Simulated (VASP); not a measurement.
# GeW: band edges, masses and strain, part 2 of 3

Wanted: where the band edges of GeW lie, how heavy the carriers are and how strain moves the gap. The cell is generated by rule, not measured, and may not be a known phase.

VASP 6.6.1, plane waves and PAW; the level of theory is named at each step.

So far. Step 3 (Bands on a dense mesh): Of the bands kept, 2 cross the Fermi level on this path.

The structure was built from a prototype and need not be the compound's stable phase.

### Step 4. Bands with spin-orbit coupling

This step: LDA, spin-orbit coupling; plane waves and PAW (W, Ge_d); invented cell (VASP 6.6.1).

Spin-orbit coupling can split and shift the band edges, more so for heavy elements, so the bands are solved again with spinors.

Input file INCAR:

```
SYSTEM = GeW
PREC = Accurate
ENCUT = 410
EDIFF = 1E-06
NELM = 100
ISMEAR = 0
SIGMA = 0.02
LREAL = .FALSE.
ALGO = Normal
GGA = CA
LNONCOLLINEAR = .TRUE.
MAGMOM = 0 0 0 0 0 0
NBANDS = 32
GGA_COMPAT = .FALSE.
LASPH = .TRUE.
LSORBIT = .TRUE.
LMAXMIX = 4
LORBIT = 11
LWAVE = .FALSE.
LCHARG = .FALSE.
KPAR = 4
ISIF = 2
```

Input file POSCAR:

```
GeW
1.0
    0.0000000000      2.7600000000      2.7600000000
    2.7600000000      0.0000000000      2.7600000000
    2.7600000000      2.7600000000      0.0000000000
W Ge
1 1
Direct
    0.0000000000      0.0000000000      0.0000000000
    0.5000000000      0.5000000000      0.5000000000
```

Input file KPOINTS:

```
Automatic mesh
0
Gamma
8 8 8
0 0 0
```

Input file KPOINTS_OPT:

```
Line mode
16
Line-mode
Reciprocal
  0.00000000   0.00000000   0.00000000 GAMMA
  0.50000000   0.00000000   0.50000000 X

  0.50000000   0.00000000   0.50000000 X
  0.50000000   0.25000000   0.75000000 W

  0.50000000   0.25000000   0.75000000 W
  0.37500000   0.37500000   0.75000000 K

  0.37500000   0.37500000   0.75000000 K
  0.00000000   0.00000000   0.00000000 GAMMA

  0.00000000   0.00000000   0.00000000 GAMMA
  0.50000000   0.50000000   0.50000000 L

  0.50000000   0.50000000   0.50000000 L
  0.62500000   0.25000000   0.62500000 U

  0.62500000   0.25000000   0.62500000 U
  0.50000000   0.25000000   0.75000000 W

  0.50000000   0.25000000   0.75000000 W
  0.50000000   0.50000000   0.50000000 L

  0.50000000   0.50000000   0.50000000 L
  0.37500000   0.37500000   0.75000000 K

  0.62500000   0.25000000   0.62500000 U
  0.50000000   0.00000000   0.50000000 X
```

PAW data sets: W and Ge_d (LDA family, release 64).

Command:

```console
> mpirun -np 4 vasp_ncl
```

Log:

```text
[... set-up lines as in an earlier step ...]
 entering main loop
       N       E                     dE             d eps       ncg     rms          rms(c)
DAV:   1     0.147744258117E+03    0.14774E+03   -0.81929E+03  2400   0.237E+03
DAV:   2     0.783242655443E+01   -0.13991E+03   -0.13265E+03  1896   0.645E+02
DAV:   3    -0.170070378441E+02   -0.24839E+02   -0.24293E+02  2192   0.138E+02
DAV:   4    -0.181988876793E+02   -0.11918E+01   -0.11890E+01  2176   0.357E+01
DAV:   5    -0.182226099815E+02   -0.23722E-01   -0.23719E-01  2184   0.558E+00    0.124E+01
DAV:   6    -0.169198629388E+02    0.13027E+01   -0.35009E+00  2416   0.104E+01    0.252E+00
DAV:   7    -0.168843410893E+02    0.35522E-01   -0.27611E-01  2264   0.619E+00    0.250E+00
DAV:   8    -0.168705136191E+02    0.13827E-01   -0.39481E-02  2448   0.227E+00    0.820E-01
DAV:   9    -0.168699781658E+02    0.53545E-03   -0.18832E-03  2320   0.605E-01    0.181E-01
DAV:  10    -0.168696778259E+02    0.30034E-03   -0.15189E-03  2504   0.657E-01    0.135E-01
DAV:  11    -0.168696565831E+02    0.21243E-04   -0.65271E-05  2048   0.672E-02    0.228E-02
DAV:  12    -0.168696517344E+02    0.48487E-05   -0.14327E-05  2488   0.649E-02    0.796E-03
DAV:  13    -0.168696515793E+02    0.15505E-06   -0.69556E-07  1320   0.109E-02
   1 F= -.16869652E+02 E0= -.16868804E+02  d E =-.169453E-02  mag=    -0.0000     0.0000    -0.0000
 Start KPOINTS_OPT (optional k-point list driver)
k-point batch [1-29\160]
       N       E                     dE             ncg
DAV:   1    -0.329387408706E+03   -0.13247E+05     2384
DAV:   2    -0.432779495222E+04   -0.39984E+04     1928
DAV:   3    -0.503851223849E+04   -0.71072E+03     2176
DAV:   4    -0.507394887669E+04   -0.35437E+02     2112
DAV:   5    -0.507466509315E+04   -0.71622E+00     2200
DAV:   6    -0.507468270613E+04   -0.17613E-01     2096
DAV:   7    -0.507468336266E+04   -0.65653E-03     2232
DAV:   8    -0.507468339259E+04   -0.29928E-04     2080
DAV:   9    -0.507468339399E+04   -0.14014E-05     1688
DAV:  10    -0.507468339414E+04   -0.14916E-06     1184
[...]
k-point batch [146-160\160]
       N       E                     dE             ncg
DAV:   1     0.802659639525E+04   -0.97869E+04     1232
DAV:   2     0.598672536578E+04   -0.20399E+04     1040
DAV:   3     0.562364559814E+04   -0.36308E+03     1096
DAV:   4     0.560604113670E+04   -0.17604E+02     1128
DAV:   5     0.560567884230E+04   -0.36229E+00     1104
DAV:   6     0.560566998181E+04   -0.88605E-02     1144
DAV:   7     0.560566965725E+04   -0.32455E-03     1096
DAV:   8     0.560566964256E+04   -0.14691E-04     1104
DAV:   9     0.560566964191E+04   -0.65409E-06      840
```

Run time: 86 s. Hardware: 4 MPI ranks of AMD EPYC 7R43, shared host; peak memory 0.94 GiB; 5.7 min of CPU time.

From OUTCAR (step 4):

```text
The static configuration has the point symmetry O_h .

 Found     29 irreducible k-points:

   k-points           NKPTS =     29   k-points in BZ     NKDIM =     29   number of bands    NBANDS=     32

   NELECT =      20.0000    total number of electrons

 E-fermi :   5.0850

 k-point     1 :       0.0000    0.0000    0.0000
  band No.  band energies     occupation
    ...
     18       4.1834      1.00000
     19       4.5287      1.00000
     20       4.5287      1.00000
     21       4.5287      1.00000
     22       4.5287      1.00000
     23       6.7578      0.00000
     24       6.7578      0.00000
     25       7.3116      0.00000
     26       7.3116      0.00000
     27       7.3116      0.00000
    ...

 k-point     2 :       0.1250    0.0000    0.0000
  band No.  band energies     occupation
    ...
     18       3.8772      1.00000
     19       4.2101      1.00000
     20       4.2101      1.00000
     21       4.3985      1.00000
     22       4.3985      1.00000
     23       6.2626      0.00000
     24       6.2626      0.00000
     25       7.8191      0.00000
     26       7.8191      0.00000
     27       8.0801      0.00000
    ...

  Total       -7.4013761     -7.4013761     -7.4013761      0.0000000     -0.0000000      0.0000000
  in kB     -282.0108472   -282.0108472   -282.0108472      0.0000000     -0.0000000      0.0000000
  external PRESSURE =    -282.0108472 kB  Pullay stress =       0.0000000 kB

 POSITION                                       TOTAL-FORCE (eV/Angst)
 -----------------------------------------------------------------------------------
      0.00000      0.00000      0.00000         0.000000      0.000000      0.000000
      2.76000      2.76000      2.76000        -0.000000     -0.000000     -0.000000
 -----------------------------------------------------------------------------------
    total drift:                                0.000000      0.000000      0.000000

  FREE ENERGIE OF THE ION-ELECTRON SYSTEM (eV)
  ---------------------------------------------------
  free  energy   TOTEN  =       -16.8696515793 eV

  energy  without entropy=      -16.8679570461  energy(sigma->0) =      -16.86880431

 Spin-Orbit-Coupling matrix elements
 Ion:    1  E_soc:     -0.4106189
 Ion:    2  E_soc:     -0.0248429

 total charge
# of ion       s       p       d       tot
------------------------------------------
    1        0.479   0.329   3.869   4.676
    2        1.123   1.210  10.031  12.364
--------------------------------------------------
tot          1.602   1.539  13.900  17.040

 magnetization (x)
# of ion       s       p       d       tot
------------------------------------------
    1        0.000   0.000   0.000   0.000
    2        0.000   0.000   0.000   0.000
--------------------------------------------------
tot          0.000   0.000   0.000   0.000

 magnetization (y)
# of ion       s       p       d       tot
------------------------------------------
    1        0.000   0.000   0.000   0.000
    2       -0.000   0.000   0.000   0.000
--------------------------------------------------
tot         -0.000   0.000   0.000   0.000

 magnetization (z)
# of ion       s       p       d       tot
------------------------------------------
    1        0.000   0.000   0.000   0.000
    2        0.000   0.000   0.000   0.000
--------------------------------------------------
tot          0.000   0.000   0.000   0.000

[... 7 parts as in an earlier step ...]

[... 5 further parts left out ...]
```

LASPH is switched on together with spin-orbit coupling, so the change from the scalar run holds both.

Numbers from this step:

```
SCF cycles              : 13
bands                   : 32
irreducible k-points    : 29
free energy (TOTEN)     : -16.87 eV
energy at zero smearing : -16.87 eV
Fermi energy            : 5.085 eV
pressure                : -28.20 GPa
```

The spin moment in the PAW sphere vanishes on all atoms.

On-site spin-orbit energy by atom:

```csv
atom,on-site spin-orbit energy (eV)
W1,-0.411
Ge2,-0.025
```

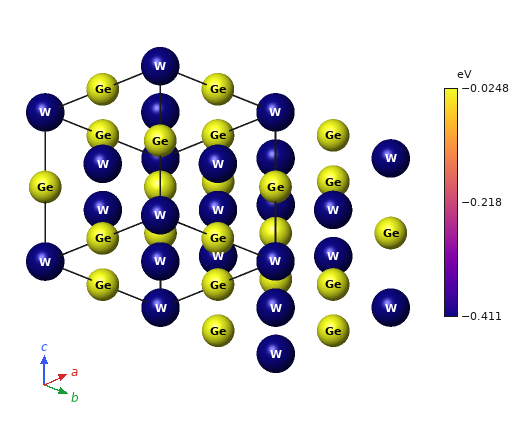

Atoms coloured by on-site spin-orbit energy. 1×2×1 conventional cells are drawn. Some periodic images of atoms are drawn too.

The electronic bands at the labelled points (eV, zero at the Fermi level; # counts the bands kept):

```csv
point,#7,#8,#9,#10,#11,#12,#13,#14
Γ,-0.90,-0.90,-0.56,-0.56,-0.56,-0.56,1.67,1.67
X,-0.55,-0.55,-0.08,-0.08,-0.03,-0.03,0.46,0.46
W,-3.15,-3.15,0.30,0.30,0.54,0.54,0.86,0.86
K,-2.11,-2.11,-0.73,-0.73,0.42,0.42,1.20,1.20
Γ,-0.90,-0.90,-0.56,-0.56,-0.56,-0.56,1.67,1.67
L,-2.88,-2.88,0.16,0.16,0.37,0.37,0.93,0.93
U,-2.11,-2.11,-0.73,-0.73,0.42,0.42,1.20,1.20
W,-3.15,-3.15,0.30,0.30,0.54,0.54,0.86,0.86
L,-2.88,-2.88,0.16,0.16,0.37,0.37,0.93,0.93
K,-2.11,-2.11,-0.73,-0.73,0.42,0.42,1.20,1.20
jump to U,-2.11,-2.11,-0.73,-0.73,0.42,0.42,1.20,1.20
X,-0.55,-0.55,-0.08,-0.08,-0.03,-0.03,0.46,0.46
```

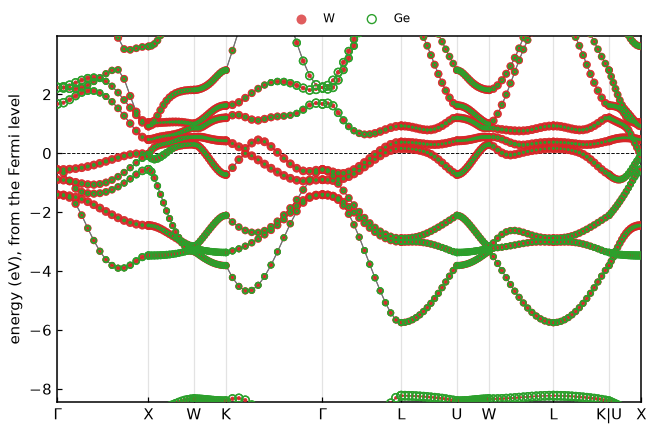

Electronic bands along the path; dots are coloured as in the legend, and their area grows with the weight.

### Step 5. Orbitals for bands with HSE06, ENCUT 410

This step: PBE; plane waves and PAW (W, Ge_d); invented cell (VASP 6.6.1).

The hybrid starts from PBE orbitals, which saves many expensive cycles.

Input file INCAR:

```
SYSTEM = GeW
PREC = Accurate
ENCUT = 410
EDIFF = 1E-05
NELM = 100
ISMEAR = 0
SIGMA = 0.02
LREAL = .FALSE.
ALGO = Normal
GGA = PE
NBANDS = 16
LORBIT = 11
LWAVE = .TRUE.
LCHARG = .FALSE.
KPAR = 4
```

POSCAR is that of step 4.

Input file KPOINTS:

```
Automatic mesh
0
Gamma
4 4 4
0 0 0
```

Command:

```console
> mpirun -np 4 vasp_std
```

Log:

```text
[banner, memory and clock lines left out]
running    4 mpi-ranks, on    1 nodes
 distrk:  each k-point on    1 cores,    4 groups
 distr:  one band on    1 cores,    1 groups

 POSCAR found type information on POSCAR W Ge
 POSCAR found :  2 types and       2 ions
|                                                                             |
|               ----> ADVICE to this user running VASP <----                  |
|                                                                             |
|     You enforced a specific xc type in the INCAR file but a different       |
|     [... a line on the potential file left out ...]
|     I HOPE YOU KNOW WHAT YOU ARE DOING!                                     |
|                                                                             |

 LDA part: xc-table for (Slater+PW92), standard interpolation
 POSCAR, INCAR and KPOINTS ok, starting setup
 FFT: planning ... GRIDC
 FFT: planning ... GRID_SOFT
 FFT: planning ... GRID
 WAVECAR not read
 entering main loop
       N       E                     dE             d eps       ncg     rms          rms(c)
DAV:   1     0.941181556056E+02    0.94118E+02   -0.91491E+03   280   0.222E+03
DAV:   2    -0.438853023535E+01   -0.98507E+02   -0.95614E+02   304   0.417E+02
DAV:   3    -0.160824269429E+02   -0.11694E+02   -0.11460E+02   288   0.980E+01
DAV:   4    -0.163401471144E+02   -0.25772E+00   -0.25769E+00   304   0.154E+01
DAV:   5    -0.163440332967E+02   -0.38862E-02   -0.38862E-02   312   0.207E+00    0.110E+01
DAV:   6    -0.150943755302E+02    0.12497E+01   -0.53692E+00   328   0.103E+01    0.233E+00
DAV:   7    -0.150691494960E+02    0.25226E-01   -0.15553E-01   312   0.468E+00    0.158E+00
DAV:   8    -0.150603023904E+02    0.88471E-02   -0.34061E-02   336   0.237E+00    0.143E-01
DAV:   9    -0.150596308207E+02    0.67157E-03   -0.32866E-03   312   0.100E+00    0.902E-02
DAV:  10    -0.150596520056E+02   -0.21185E-04   -0.30034E-04   328   0.206E-01    0.230E-02
DAV:  11    -0.150596458135E+02    0.61921E-05   -0.46783E-05   264   0.104E-01
   1 F= -.15059646E+02 E0= -.15058611E+02  d E =-.206947E-02
 writing wavefunctions
```

Wall time 3.2 s (4 MPI ranks); peak memory 0.47 GiB.

Parts of OUTCAR (step 5):

```text
   k-points           NKPTS =      8   k-points in BZ     NKDIM =      8   number of bands    NBANDS=     16

   NELECT =      20.0000    total number of electrons

 E-fermi :   5.1401

 k-point     1 :       0.0000    0.0000    0.0000
  band No.  band energies     occupation
    ...
      7       4.1805      2.00000
      8       4.1805      2.00000
      9       4.1805      2.00000
     10       4.6157      2.00000
     11       4.6157      2.00000
     12       7.4877      0.00000
     13       7.4877      0.00000
     14       7.4877      0.00000
     15      10.4519      0.00000
     16      13.8570      0.00000

  Total       -6.1154585     -6.1154585     -6.1154585      0.0000000     -0.0000000     -0.0000000
  in kB     -233.0141877   -233.0141877   -233.0141877      0.0000000     -0.0000000     -0.0000000
  external PRESSURE =    -233.0141877 kB  Pullay stress =       0.0000000 kB

  FREE ENERGIE OF THE ION-ELECTRON SYSTEM (eV)
  ---------------------------------------------------
  free  energy   TOTEN  =       -15.0596458135 eV

  energy  without entropy=      -15.0575763473  energy(sigma->0) =      -15.05861108

[... 7 parts as in an earlier step ...]

[... 10 further parts left out ...]
```

The PAW data sets were made with LDA, a small mismatch for this functional.

Numbers from this step:

| Item | Value |
| --- | --- |
| SCF cycles | 11 |
| bands | 16 |
| irreducible k-points | 8 |
| free energy (TOTEN) | -15.06 eV |
| energy at zero smearing | -15.06 eV |
| Fermi energy | 5.140 eV |
| pressure | -23.30 GPa |

### Step 6. Bands with HSE06, ENCUT 410

This step: HSE06; plane waves and PAW (W, Ge_d); invented cell (VASP 6.6.1).

A quarter of screened exact exchange corrects much of the semilocal gap error; its cost forces a coarser mesh.

Input file INCAR:

```
SYSTEM = GeW
PREC = Accurate
ENCUT = 410
EDIFF = 1E-06
NELM = 100
ISMEAR = 0
SIGMA = 0.02
LREAL = .FALSE.
ALGO = Normal
LHFCALC = .TRUE.
AEXX = 0.25
GGA = PE
HFSCREEN = 0.2
LASPH = .TRUE.
NBANDS = 16
PRECFOCK = Fast
LORBIT = 11
LWAVE = .FALSE.
LCHARG = .FALSE.
KPAR = 4
ISIF = 2
```

POSCAR is that of step 5.

KPOINTS is that of step 5.

Edit KPOINTS_OPT of step 4 so:

```diff
@@ -1,3 +1,3 @@
 Line mode
-16
+8
 Line-mode
```

The run starts from files that an earlier step left in the folder.

Command:

```console
> mpirun -np 4 vasp_std
```

Log:

```text
[banner, memory and clock lines left out]
running    4 mpi-ranks, on    1 nodes
[...]
[... a notice as in an earlier step ...]

 LDA part: xc-table for (Slater+PW92), standard interpolation
 found WAVECAR, reading the header
 POSCAR, INCAR and KPOINTS ok, starting setup
[...]
reading WAVECAR
 the WAVECAR file was read successfully
 initial charge from wavefunction
 entering main loop
       N       E                     dE             d eps       ncg     rms          rms(c)
DAV:   1    -0.175352482335E+02   -0.17535E+02   -0.98807E-01   312   0.148E+01    0.361E+00
DAV:   2    -0.175253434940E+02    0.99047E-02   -0.40633E-02   352   0.246E+00    0.199E+00
DAV:   3    -0.175247555651E+02    0.58793E-03   -0.89542E-03   328   0.985E-01    0.114E+00
DAV:   4    -0.175241081115E+02    0.64745E-03   -0.46992E-04   264   0.213E-01    0.703E-01
[...]
DAV:   8    -0.175238552345E+02    0.42233E-05   -0.42481E-06   280   0.173E-02    0.821E-02
DAV:   9    -0.175238536971E+02    0.15374E-05   -0.66703E-07   152   0.668E-03    0.486E-02
DAV:  10    -0.175238534485E+02    0.24862E-06   -0.32309E-07   144   0.430E-03
   1 F= -.17523853E+02 E0= -.17522819E+02  d E =-.206938E-02
 Start KPOINTS_OPT (optional k-point list driver)
k-point batch [1-8\80]
       N       E                     dE             ncg
DAV:   1    -0.540114837787E+03   -0.30650E+04      272
DAV:   2    -0.155298910356E+04   -0.10129E+04      288
DAV:   3    -0.167768910160E+04   -0.12470E+03      288
DAV:   4    -0.168263464591E+04   -0.49455E+01      312
DAV:   5    -0.168271560537E+04   -0.80959E-01      336
DAV:   6    -0.168271751704E+04   -0.19117E-02      320
DAV:   7    -0.168271758561E+04   -0.68563E-04      320
DAV:   8    -0.168271758811E+04   -0.25069E-05      296
DAV:   9    -0.168271758821E+04   -0.96044E-07      208
k-point batch [9-16\80]
|                     _     ____    _    _    _____     _                     |
|                    | |   |  _ \  | |  | |  / ____|   | |                    |
|                    | |   | |_) | | |  | | | |  __    | |                    |
|                    |_|   |  _ <  | |  | | | | |_ |   |_|                    |
|                     _    | |_) | | |__| | | |__| |    _                     |
|                    (_)   |____/   \____/   \_____|   (_)                    |
|                                                                             |
|                                                                             |
|     internal error in CHECK_GEN_LAYOUT: G-vectors changed at ik:12 old:     |
|     786 new: 783                                                            |
|                                                                             |
|     If you are not a developer, you should not encounter this problem.      |
|     Please submit a bug report.                                             |
|                                                                             |

|                     _     ____    _    _    _____     _                     |
|                    | |   |  _ \  | |  | |  / ____|   | |                    |
|                    | |   | |_) | | |  | | | |  __    | |                    |
|                    |_|   |  _ <  | |  | | | | |_ |   |_|                    |
|                     _    | |_) | | |__| | | |__| |    _                     |
|                    (_)   |____/   \____/   \_____|   (_)                    |
|                                                                             |
|                                                                             |
|     internal error in CHECK_GEN_LAYOUT: G-vectors changed at ik:12 old:     |
|     786 new: 783                                                            |
|                                                                             |
|     If you are not a developer, you should not encounter this problem.      |
|     Please submit a bug report.                                             |
|                                                                             |

|                     _     ____    _    _    _____     _                     |
|                    | |   |  _ \  | |  | |  / ____|   | |                    |
|                    | |   | |_) | | |  | | | |  __    | |                    |
|                    |_|   |  _ <  | |  | | | | |_ |   |_|                    |
|                     _    | |_) | | |__| | | |__| |    _                     |
|                    (_)   |____/   \____/   \_____|   (_)                    |
|                                                                             |
|                                                                             |
|     internal error in CHECK_GEN_LAYOUT: G-vectors changed at ik:12 old:     |
|     786 new: 783                                                            |
|                                                                             |
|     If you are not a developer, you should not encounter this problem.      |
|     Please submit a bug report.                                             |
|                                                                             |

|                     _     ____    _    _    _____     _                     |
|                    | |   |  _ \  | |  | |  / ____|   | |                    |
|                    | |   | |_) | | |  | | | |  __    | |                    |
|                    |_|   |  _ <  | |  | | | | |_ |   |_|                    |
|                     _    | |_) | | |__| | | |__| |    _                     |
|                    (_)   |____/   \____/   \_____|   (_)                    |
|                                                                             |
|                                                                             |
|     internal error in CHECK_GEN_LAYOUT: G-vectors changed at ik:12 old:     |
|     786 new: 783                                                            |
|                                                                             |
|     If you are not a developer, you should not encounter this problem.      |
|     Please submit a bug report.                                             |
|                                                                             |

1
1
1
1
```

Run time: 82 s. Hardware: 4 MPI ranks.

The run ended with an error.

VASP's message: “internal error in CHECK_GEN_LAYOUT: G-vectors changed at ik:12 old: 786 new: 783”. No number of this run is used.

(Part 2 of 3 ends here.)

[Lines on the potential files, build, host, timing and source positions are cut from VASP's logs without a mark.]

[Logs are printed without paths, hosts, clocks, repeated set-up lines and the standing remarks that a program may print on its own settings, such as how far it seeks lower states.]

[Hosts, paths, dates, database ids (printed as entryN), source tags and the programs' standing remarks are cut or masked in the printed files.]

[In band tables of VASP the shares of atoms and orbitals are scaled to a sum of 1 inside the atoms' spheres.]
